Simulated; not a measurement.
# Transmission over the surface Brillouin zone: Ta(110) / one layer of Mo(110) / Ta(110)

Electrons pass Ta(110) / one layer of Mo(110) / Ta(110) along the stacking direction (PBE). Each point is one wave vector in the plane, which is kept on the way through; one spin is counted, at −0.02 eV from the Fermi level. The mesh has 18 × 18 points. All parts share one lattice in the plane, so those that would have another are stretched or squeezed there. The atoms stand where they were built, without relaxation. Spin–orbit coupling is left out.

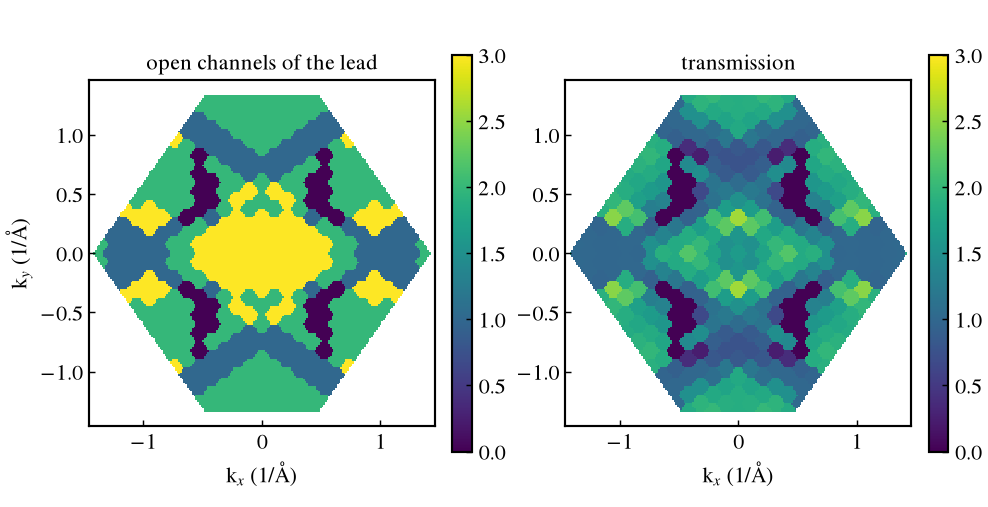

Averaged over the zone the lead offers 1.78 channels a cell and 1.3 pass, 74 %. Over 9 % of the zone the lead has no channel at this energy, so nothing can pass there.

Unless a measurement is named, the values are calculated.

Cost of the run (SCF and transmission, PBE, Ta9Mo, 10 atoms, k-mesh 12×12×2, cutoff 420 eV): 6.5 min of wall time on 1 thread of Arm Neoverse N1, shared host.
